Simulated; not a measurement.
# Si: one candidate of a structure search, part 3 of 3

Where does this trial cell of Si go when cell and atoms are let free?

DFT PBE, scalar-relativistic, plane waves, PAW.

## 4. Relaxation on the finer mesh

The end of the coarse run is made exact in the group found at a tolerance of 0.06 Å and reduced to its primitive cell.

input.yaml

```yaml
crystal:
  lattice:
    - [-1.8378633553, 1.8378633553, 5.0846725007]
    - [1.8378633553, -1.8378633553, 5.0846725007]
    - [1.8378633553, 1.8378633553, -5.0846725007]
  atoms:
    - { symbol: Si, position: [0.3870285838, 0.3870285838, 0.0] }
    - { symbol: Si, position: [0.75, 0.25, 0.5] }
    - { symbol: Si, position: [0.6129714162, 0.6129714162, 0.0] }
basis:
  ecutwfc: 420
kpoints:
  mp_grid: { grid: [18, 18, 18] }
hamiltonian:
  xc: pbe
scf:
  occupations: { method: gaussian, width: 0.1 }
output:
  forces: true
  stress: true
  eigenvalues: true
  write_density: true
  write_potential: true
  elf: true
  volumetric_format: npy
relax:
  adjacent_minimum: "off"
  f_tol: 0.01
  max_steps: 80
  cell: { stress_tol: 0.05 }
```

Launch:

```bash
> dft run input.yaml --threads 1 --pin off --max-ram 2560MiB --backend cpu --events-out ev --progress --plain --runs-dir out
```

Output:

```text
Warning: RAYON_NUM_THREADS=1 ignored (pool sized by the plan → 1); use --threads N
Engine: dft, aarch64-unknown-linux-gnu
Pseudopotentials: kind: paw
Pseudopotential: Si, paw, valence charge 4, recommended cutoff 420 eV (normal), Si.paw
Functional definition: PBE
  parameter kappa = 0.804
  parameter beta = 0.06672455060314922
  exchange = pbe_x(kappa = kappa, mu = beta*pi^2/3)
  correlation = pbe_c(beta = beta)
Crystal: 3 atoms, lattice volume = 68.699 Å³
Basis set: ecut = 420 eV, 1333 PW (Γ), exchange–correlation on 80×80×80 points (8 copies of the dense FFT grid, shifted against one another)
Bands: 10, of which v1, the nominal top of the filled ones, is band 6 counted from 1 (5 counted from 0)
Symmetry: 8 space group operations
Space group: I-4m2 (ITA 119), of the structure as read, at distance tolerance 4.1e-5 Å
k-points: 480 of 5832 (time reversal used)
Non-local potential: Si, projectors of the file, l = 0: 2, l = 1: 2, l = 2: 2
PAW form: soft (Blöchl's): semilocal exchange-correlation on the pseudo side does not see the compensation charge
PAW one-centre angular grid: Si, 110 points (default); XC on 64 Gauss nodes
Initial density: superposition of atomic densities (neutral atoms: chi_scale 0, normalization atom), corrected by the library's trained network
Initial wavefunctions: pseudopotential atomic-orbital guess
Functional: x = pbe(κ = 0.804, μ = 0.2195149727645171), c = pbe(β = 0.06672455060314922)
SCF iter   1: F=—  HF=-1905.834209 eV  |F-HF|=—  |Δ(HF+E_count)|=         —  Δρ=1.36e-3  dr2=1.17e-3  ethr=1.77e-3  ⟨swp⟩=6.1  Hψ=38552  notcnv=0
preconditioner: auto → Kerker (q_TF=auto, 2.040 Å⁻¹)  [metal: Δε(μ)=0.002 eV  Ē_g=7.831 eV  σ=0.100 eV  W_gap=0.01  n_scr=10 (ndim 8)  ℏωp=15.5 eV  f_vac=0.000  D(μ)=1.00/eV (n_scr^D=2)]
SCF iter   2: F=—  HF=-1905.835060 eV  |F-HF|=—  |Δ(HF+E_count)|=   8.51e-4  Δρ=8.93e-4  dr2=5.78e-4  ethr=9.72e-6  ⟨swp⟩=2.2  Hψ=10272  notcnv=0
SCF iter   3: F=—  HF=-1905.835351 eV  |F-HF|=—  |Δ(HF+E_count)|=   2.91e-4  Δρ=2.32e-4  dr2=3.34e-5  ethr=4.82e-6  ⟨swp⟩=2.0  Hψ=7470  notcnv=0
SCF iter   4: F=—  HF=-1905.835358 eV  |F-HF|=—  |Δ(HF+E_count)|=   6.67e-6  Δρ=9.28e-5  dr2=6.44e-6  ethr=2.78e-7  ⟨swp⟩=2.0  Hψ=6719  notcnv=0
SCF iter   5: F=—  HF=-1905.835360 eV  |F-HF|=—  |Δ(HF+E_count)|=   2.22e-6  Δρ=9.50e-6  dr2=1.27e-7  ethr=5.37e-8  ⟨swp⟩=2.7  Hψ=7181  notcnv=0
SCF iter   6: F=-1905.835360 eV  HF=-1905.835360 eV  |F-HF|=4.08e-9  |Δ(HF+E_count)|=   6.63e-8  Δρ=4.11e-6  dr2=1.37e-8  ethr=8.33e-10  ⟨swp⟩=10.2  Hψ=36238  notcnv=0
SCF 1 converged in 6 iterations: F = -1905.835360 eV  dr2 = 1.37e-8
relax step   1: F+E_penalty+E_count = -1905.83536017 eV  Δ(F+E_penalty+E_count) = +0.000e0 eV  max|allowed force component| = 2.190e-2 eV/Å  Δτ_max = 0.0000 Å  P = -0.119 GPa  Ω = 68.699 Å³  (6 SCF iters, dr2 threshold 1.00e-7 eV, accepted)
Crystal: 3 atoms, lattice volume = 68.730 Å³
Initial density: handed on by an earlier stage of this run
Initial wavefunctions: those handed on with the density
iter 1 solved again at ethr=2.93e-7 eV; its pass at ethr=3.10e-3 eV (dr2=3.51e-5 eV) is discarded
SCF iter   1: F=—  HF=-1905.835531 eV  |F-HF|=—  |Δ(HF+E_count)|=         —  Δρ=2.10e-4  dr2=4.54e-5  ethr=2.93e-7  ⟨swp⟩=2.2  Hψ=39401  notcnv=0
preconditioner: auto → Kerker (q_TF=auto, 2.040 Å⁻¹)  [metal: Δε(μ)=0.002 eV  Ē_g=7.831 eV  σ=0.100 eV  W_gap=0.01  n_scr=10 (ndim 8)  ℏωp=15.5 eV  f_vac=0.000  D(μ)=0.99/eV (n_scr^D=2)]
SCF iter   2: F=—  HF=-1905.835527 eV  |F-HF|=—  |Δ(HF+E_count)|=   4.63e-6  Δρ=1.21e-4  dr2=1.39e-5  ethr=2.93e-7  ⟨swp⟩=1.2  Hψ=5088  notcnv=0
SCF iter   3: F=-1905.835523 eV  HF=-1905.835523 eV  |F-HF|=1.22e-8  |Δ(HF+E_count)|=   3.32e-6  Δρ=1.29e-5  dr2=1.51e-7  ethr=2.50e-9  ⟨swp⟩=9.1  Hψ=42380  notcnv=0
SCF 2 converged in 3 iterations: F = -1905.835523 eV  dr2 = 1.51e-7
relax step   2: F+E_penalty+E_count = -1905.83552347 eV  Δ(F+E_penalty+E_count) = -1.633e-4 eV  max|allowed force component| = 1.971e-2 eV/Å  Δτ_max = 0.0011 Å  P = -0.030 GPa  Ω = 68.730 Å³  energy of the carried Pulay correction = -3.602e-6 eV  (3 SCF iters, dr2 threshold 3.00e-7 eV, accepted)
Crystal: 3 atoms, lattice volume = 68.680 Å³
iter 1 solved again at ethr=2.05e-8 eV; its pass at ethr=3.10e-3 eV (dr2=2.47e-6 eV) is discarded
SCF iter   1: F=—  HF=-1905.835553 eV  |F-HF|=—  |Δ(HF+E_count)|=         —  Δρ=5.83e-5  dr2=2.45e-6  ethr=2.05e-8  ⟨swp⟩=2.4  Hψ=40562  notcnv=0
preconditioner: auto → Kerker (q_TF=auto, 2.040 Å⁻¹)  [metal: Δε(μ)=0.000 eV  Ē_g=7.833 eV  σ=0.100 eV  W_gap=0.00  n_scr=10 (ndim 8)  ℏωp=15.5 eV  f_vac=0.000  D(μ)=0.98/eV (n_scr^D=2)]
SCF iter   2: F=—  HF=-1905.835557 eV  |F-HF|=—  |Δ(HF+E_count)|=   3.75e-6  Δρ=3.45e-5  dr2=8.93e-7  ethr=2.04e-8  ⟨swp⟩=1.0  Hψ=4800  notcnv=0
SCF iter   3: F=—  HF=-1905.835557 eV  |F-HF|=—  |Δ(HF+E_count)|=   1.39e-7  Δρ=4.35e-6  dr2=2.45e-8  ethr=7.44e-9  ⟨swp⟩=2.0  Hψ=7670  notcnv=0
SCF iter   4: F=-1905.835557 eV  HF=-1905.835557 eV  |F-HF|=3.29e-9  |Δ(HF+E_count)|=   1.11e-8  Δρ=1.74e-6  dr2=3.58e-9  ethr=2.02e-10  ⟨swp⟩=8.1  Hψ=27923  notcnv=0
SCF 3 converged in 4 iterations: F = -1905.835557 eV  dr2 = 3.58e-9
relax step   3: F+E_penalty+E_count = -1905.83555658 eV  Δ(F+E_penalty+E_count) = -3.310e-5 eV  max|allowed force component| = 2.810e-3 eV/Å  Δτ_max = 0.0009 Å  P = -0.006 GPa  Ω = 68.680 Å³  energy of the carried Pulay correction = +2.242e-6 eV  (4 SCF iters, dr2 threshold 2.43e-8 eV, accepted)
Initial wavefunctions: pseudopotential atomic-orbital guess (no wavefunctions were taken with the density)
iter 1 solved again at ethr=1.85e-7 eV; its pass at ethr=3.10e-3 eV (dr2=2.22e-5 eV) is discarded
SCF iter   1: F=—  HF=-1905.835549 eV  |F-HF|=—  |Δ(HF+E_count)|=         —  Δρ=2.37e-6  dr2=3.73e-9  ethr=1.85e-7  ⟨swp⟩=3.0  Hψ=52426  notcnv=0
eigensolver tolerance schedule: the retry pair's looser diagonalisation over-reported the residual by 5951.56 of it (diagonalisation noise at 0.55 of the residual, at the tolerance the schedule requests for it); recorded, not acted on — ethr = c·dr2/N_el stays at c = 1.0e-1
preconditioner: auto → Kerker (q_TF=auto, 2.040 Å⁻¹)  [metal: Δε(μ)=0.005 eV  Ē_g=7.832 eV  σ=0.100 eV  W_gap=0.03  n_scr=10 (ndim 8)  ℏωp=15.5 eV  f_vac=0.000  D(μ)=0.98/eV (n_scr^D=2)]
SCF iter   2: F=—  HF=-1905.835553 eV  |F-HF|=—  |Δ(HF+E_count)|=   4.64e-6  Δρ=1.44e-6  dr2=2.10e-9  ethr=3.11e-11  ⟨swp⟩=3.0  Hψ=9042  notcnv=0
SCF iter   3: F=—  HF=-1905.835553 eV  |F-HF|=—  |Δ(HF+E_count)|=   2.82e-9  Δρ=5.81e-7  dr2=3.73e-10  ethr=1.75e-11  ⟨swp⟩=2.4  Hψ=7186  notcnv=0
SCF iter   4: F=—  HF=-1905.835553 eV  |F-HF|=—  |Δ(HF+E_count)|=  3.80e-10  Δρ=3.61e-7  dr2=7.20e-11  ethr=3.11e-12  ⟨swp⟩=2.5  Hψ=7445  notcnv=0
SCF iter   5: F=-1905.835553 eV  HF=-1905.835553 eV  |F-HF|=2.27e-13  |Δ(HF+E_count)|=  6.34e-11  Δρ=7.59e-8  dr2=4.27e-12  ethr=1.00e-12  ⟨swp⟩=6.6  Hψ=24623  notcnv=0
SCF 4 converged in 5 iterations: F = -1905.835553 eV  dr2 = 4.27e-12
relax step   4: F+E_penalty+E_count = -1905.83555349 eV  Δ(F+E_penalty+E_count) = +3.085e-6 eV  max|allowed force component| = 2.817e-3 eV/Å  Δτ_max = 0.0000 Å  P = -0.006 GPa  Ω = 68.680 Å³  stress off target by 1.01e-2 GPa  SCF on the basis re-selected at this cell (its energy is not comparable with the rows above)  (5 SCF iters)
basis re-selected at this cell: Δ(F+E_penalty+E_count) = +3.085e-6 eV, ΔP = -0.000 GPa vs the last step (what re-selecting the basis moved, of the pressure what is left beyond the Pulay correction that the steps carried, after the strain that the cell walked since its last selection, with what the two solves' SCF thresholds leave and, on support functions, any second-order correction that the steps lacked; it is no measure of the basis error at this ecutwfc). This SCF's stress stands 1.01e-2 GPa from its target on what of the cell is left free (relax.cell.stress_tol is 5.00e-2 GPa) and its largest allowed force component is 2.82e-3 eV/Å (relax.f_tol is 1.00e-2 eV/Å): within both
SCF converged after 5 iterations
Free energy (F): -1905.835553 eV
Harris-Foulkes:  -1905.835553 eV  (|F-HF|=2.27e-13)
Internal energy: -1905.830631 eV  (E = F + TS)
E sigma→0 (E₀):  -1905.833092 eV
Entropy (-TS):   -0.004922 eV (-1.641 meV/atom)
Fermi energy:    4.846762 eV
--- Per-component energies (eV) ---
  E_band       = -0.775775
  E_kinetic    = 118.066034
  E_local      = -115.849971  (includes V_loc(G=0)·N_el)
  E_nonlocal   = 77.882803
  E_hartree    = 32.035807
  E_xc         = -163.856346
  E_vxc        = -137.898431  (∫ρ·V_xc dr)
  E_paw        = -1537.948077  (= ΣΔE_a)
  E_vpaw       = -7.047843  (= ΣTr[D̂ρ^β])
  E_aug_tail   = 0.000018  (compensation charges beyond the density's cutoff)
  E_ewald      = -316.160900
  E_smearing   = -0.004922  (= −TS)
  E_closure    = 0.000000  (closes the sum)
  Σ components = -1905.835553   (vs F -1905.835553, Δ=0.00e0)
--- Forces (eV/Å), atoms counted from 1 ---
  atom   1  Si     0.00000000     0.00000000     0.00281672
  atom   2  Si    -0.00000000     0.00000000     0.00000000
  atom   3  Si    -0.00000000     0.00000000    -0.00281672
  max |Σ_I F_I| component: 5.55e-17 eV/Å
--- Stress (GPa, compression-positive) ---
       -0.004350       0.000000      -0.000000
        0.000000      -0.004350       0.000000
       -0.000000       0.000000      -0.010072
  P = ⅓ Tr σ = -0.0063 GPa (-0.063 kbar)
--- Band table (eV; the first three rows and the last of 480) ---
  k-point 0: bands = ["-6.7311", "-1.7302", "-1.1159", "3.4814", "3.4814", "5.8961", "5.8961", "6.8050", "7.5334", "8.9220"]
  k-point 1: bands = ["-6.6782", "-1.7055", "-1.1008", "3.2678", "3.2710", "5.6719", "5.6996", "7.1295", "7.8606", "9.2128"]
  k-point 2: bands = ["-6.5206", "-1.6378", "-1.0647", "2.7815", "2.8133", "5.1904", "5.2431", "7.9225", "8.6778", "9.8568"]
  k-point 479: bands = ["-5.9884", "-4.6124", "3.0716", "3.0716", "3.1391", "5.7429", "6.5540", "7.5904", "7.8219", "7.8219"]
--- Relaxed structure (3 steps of the walk, 3 accepted, 1 SCFs on fresh bases) ---
  F+E_penalty+E_count = -1905.83555349 eV   max|allowed force component| = 2.817e-3 eV/Å   (the final SCF, on the basis selected at the relaxed cell)
  cell:  # Å, volume = 68.6795 Å³
    - [-1.8394642168044615, 1.8394642168044615, 5.074397754081519]
    - [1.8394642168044615, -1.8394642168044615, 5.074397754081519]
    - [1.8394642168044615, 1.8394642168044615, -5.074397754081519]
  atoms:
    - { symbol: Si, position: [0.38701141078185164, 0.38701141078185164, -1.1833952416089058e-34] }
    - { symbol: Si, position: [0.75, 0.24999999999999997, 0.49999999999999994] }
    - { symbol: Si, position: [0.6129885892181482, 0.6129885892181482, 2.037636979564797e-33] }
```

Wall time 2.6 min (1 thread of Arm Neoverse V2, shared host); peak memory 0.77 GiB.

The steps of the relaxation:

```
step  E - E(step 1) (eV/cell)  largest force component (eV/Å)  pressure (GPa)  volume (Å³)
   1                   0.0000                          0.0219           -0.12        68.70
   2                  -0.0002                          0.0197           -0.03        68.73
   3                  -0.0002                          0.0028           -0.01        68.68
   4                  -0.0002                          0.0028           -0.01        68.68
```

Step 1 is the start. Step 4 repeats the geometry before it on a plane-wave basis chosen anew for that cell, so its energy need not be comparable with the rows above.

Lengths and angles in the start's conventional setting:

|  | before | after | change |
| --- | --- | --- | --- |
| a (Å) | 3.676 | 3.679 | +0.1 % |
| b (Å) | 3.676 | 3.679 | +0.1 % |
| c (Å) | 10.169 | 10.149 | -0.2 % |
| volume (Å³/atom) | 22.90 | 22.89 | 0.0 % |
| shortest distance (Å) | 2.298 | 2.293 | -0.2 % |
| space group (0.01 Å) | I-4m2 | I-4m2 | same |

Forces and stress were held to the start's 8 operations: a distortion of lower symmetry was not tested.

Axes a, b and c in the maps are those of this run's conventional cell (a, b, c = 3.679, 3.679, 10.149 Å).

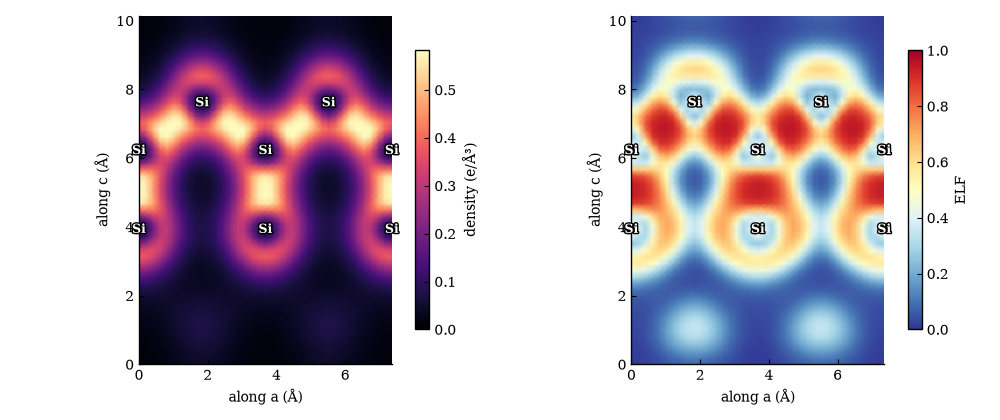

Density (left) and ELF (right) in a lattice plane of the grid's cell (edges 3.68 and 10.15 Å, at 0.000 of the third edge), which holds Si. Only atoms in the plane are labelled. Both are smooth fields of the valence electrons: close to the nuclei they are not physical.

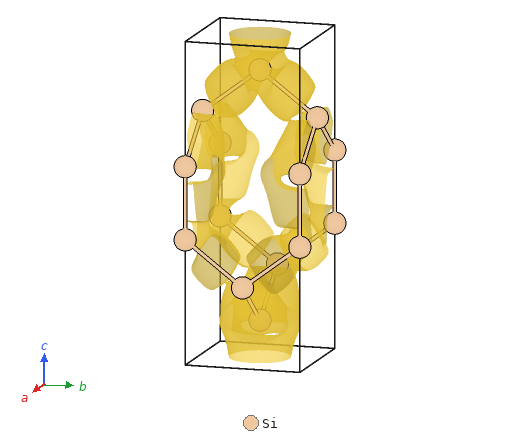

Surface of ELF = 0.65, drawn in one cell.

Maxima of ELF outside the ion cores: 0.95 on the Si–Si line, 1.0 Å from Si; 0.71 beside Si, off the lines to its neighbours, 1.0 Å from Si.

## 5. Changing settings: occupations.method methfessel_paxton, occupations.width 0.005

input.yaml

```yaml
crystal:
  lattice:
    - [-1.8394642168, 1.8394642168, 5.0743977541]
    - [1.8394642168, -1.8394642168, 5.0743977541]
    - [1.8394642168, 1.8394642168, -5.0743977541]
  atoms:
    - { symbol: Si, position: [0.3870114108, 0.3870114108, 0.0] }
    - { symbol: Si, position: [0.75, 0.25, 0.5] }
    - { symbol: Si, position: [0.6129885892, 0.6129885892, 0.0] }
basis:
  ecutwfc: 420
kpoints:
  mp_grid: { grid: [18, 18, 18] }
hamiltonian:
  xc: pbe
scf:
  occupations: { method: methfessel_paxton, width: 0.005 }
output:
  forces: true
  eigenvalues: true
  stress: true
```

Launch:

```bash
> dft run input.yaml --threads 1 --pin off --max-ram 2560MiB --backend cpu --events-out ev --progress --plain --runs-dir out
```

Output (excerpt; [...] marks lines left out):

```text
Warning: RAYON_NUM_THREADS=1 ignored (pool sized by the plan → 1); use --threads N
[...]
[... 3 set-up lines as earlier in the session ...]
[...]
Crystal: 3 atoms, lattice volume = 68.680 Å³
Basis set: ecut = 420 eV, 1333 PW (Γ), FFT grids on a1+a3, a2+a3, a3, exchange–correlation on 50×50×80 points (8 copies of the dense FFT grid, shifted against one another)
[...]
  atom   2  Si    -0.00000000     0.00000000     0.00000000
  atom   3  Si    -0.00000000     0.00000000    -0.00284061
[...]
--- Stress (GPa, compression-positive) ---
       -0.000524       0.000000      -0.000000
        0.000000      -0.000524       0.000000
       -0.000000       0.000000      -0.056964
  P = ⅓ Tr σ = -0.0193 GPa (-0.193 kbar)
--- Band table (eV; the first three rows and the last of 480) ---
  k-point 0: bands = ["-6.7314", "-1.7304", "-1.1161", "3.4812", "3.4812", "5.8959", "5.8959", "6.8048", "7.5332", "8.9219"]
[...]
```

Run time: 25 s. Hardware: 1 thread of Arm Neoverse V2, shared host; peak memory 0.67 GiB.

```tsv
run	ending	energy change	pressure (GPa)	gap (eV)	force (eV/Å)	cycles	time
step 4	converged	0	0.0	0.00	0.00	-	2.6 min
variant	converged	0.0 meV/atom (σ→0)	0.0	0.00	0.00	6	25 s
```

Changing the smearing hardly moves the energy: 0.0 meV/atom.

## 6. Outcome

What follows sums up all 3 parts. Changes of volume or cell count from the first structure of part 1.

| quantity | value |
| --- | --- |
| symmetry at the end (tolerance 0.05 Å) | space group I-4m2 (No. 119) |
| conventional cell | a = 3.679 Å, b = 3.679 Å, c = 10.149 Å, α = 90.00°, β = 90.00°, γ = 90.00° |
| volume | 22.89 Å³/atom |
| energy over the standard state | +0.53 eV/atom |
| gap on the mesh | none (metal) |

**Reading.** The space group I-4m2 (No. 119) is kept, and the volume per atom grows by 20.4 % from the first guess. It lies above the element's standard state, so it is metastable at best. No finished test with a distortion of lower symmetry is shown, so the end may be a saddle point.
